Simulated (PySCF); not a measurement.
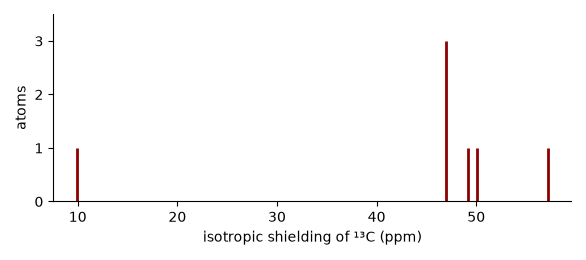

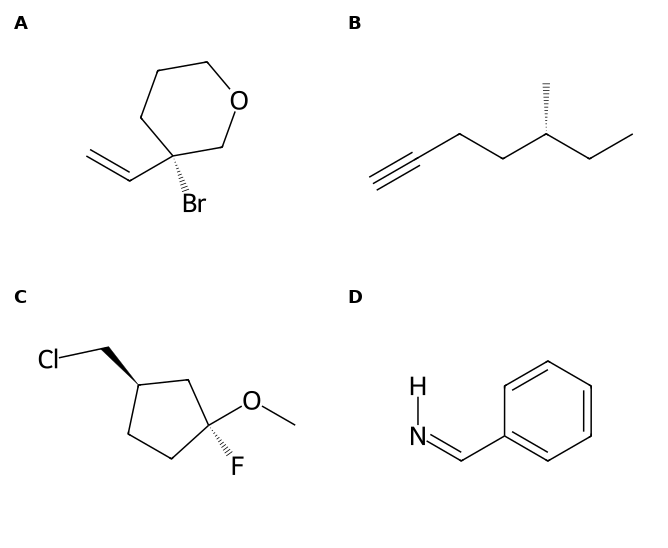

The sticks are computed shieldings of one of the molecules, for one fixed geometry (PBE0-D3(BJ)/def2-SVP) without averaging over rotations. Low shielding means a high chemical shift. Method: GIAO PBE0/pcSseg-1 NMR shielding, non-relativistic, IEF-PCM cyclohexane (PySCF 2.14.0).

**Match the spectrum to a structure.**

D, `[H]/N=C\c1ccccc1`. Its 7 C atoms give lines at 9.9, 46.9 (3 atoms), 49.2, 50.1, 57.2 ppm.

Time and hardware: 4 timed runs behind this (PBE0/pcSseg-1 NMR shielding; inputs of 15 to 22 atoms) took 56 s to 2.3 min of wall time each, on one thread (processor not recorded).
